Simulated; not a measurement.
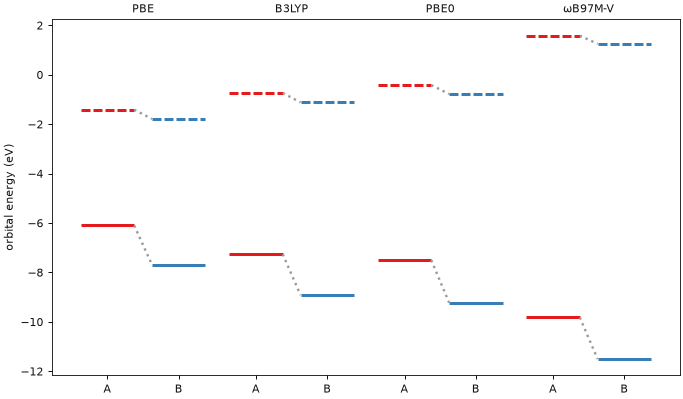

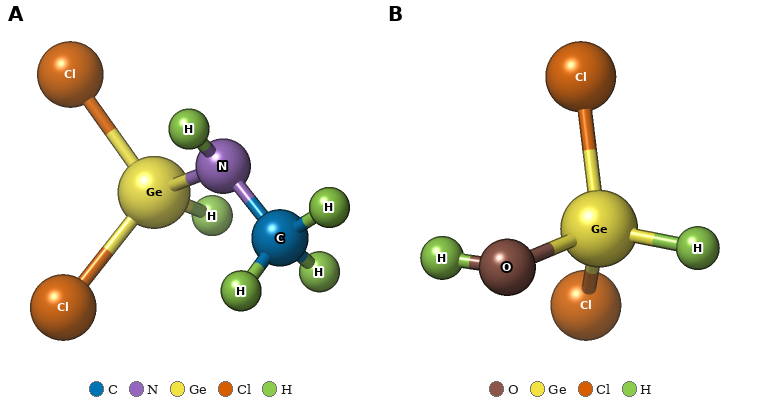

One change: A, CH₅Cl₂GeN (SMILES C[NH][GeH]([Cl])[Cl]), becomes B, GeH₂OCl₂ (SMILES [OH][GeH]([Cl])[Cl]). CH₄N (bound through N) on Ge is replaced by OH. HOMO (solid) and LUMO (dashed) computed in def2-TZVPP at PBE0-D4/def2-TZVP geometries, both minima by their frequencies, gas phase. Empty levels above zero depend strongly on the basis.

Question: What does the change do to HOMO and LUMO?

Answer: PBE: the HOMO falls by 1.59 eV, the LUMO falls by 0.37 eV, and the separation goes from 4.69 to 5.90 eV. B3LYP: the HOMO falls by 1.66 eV, the LUMO falls by 0.38 eV, and the separation goes from 6.52 to 7.80 eV. PBE0: the HOMO falls by 1.72 eV, the LUMO falls by 0.36 eV, and the separation goes from 7.08 to 8.44 eV. ωB97M-V: the HOMO falls by 1.68 eV, the LUMO falls by 0.34 eV, and the separation goes from 11.41 to 12.75 eV.

Question: Do the functionals agree on the effect?

Answer: They agree on the direction for both levels; the HOMO shift lies between −1.72 and −1.59 eV and the LUMO shift between −0.38 and −0.34 eV, while the separations themselves differ by up to 6.9 eV between functionals.

Known limits of this run: one conformer of each flexible molecule.
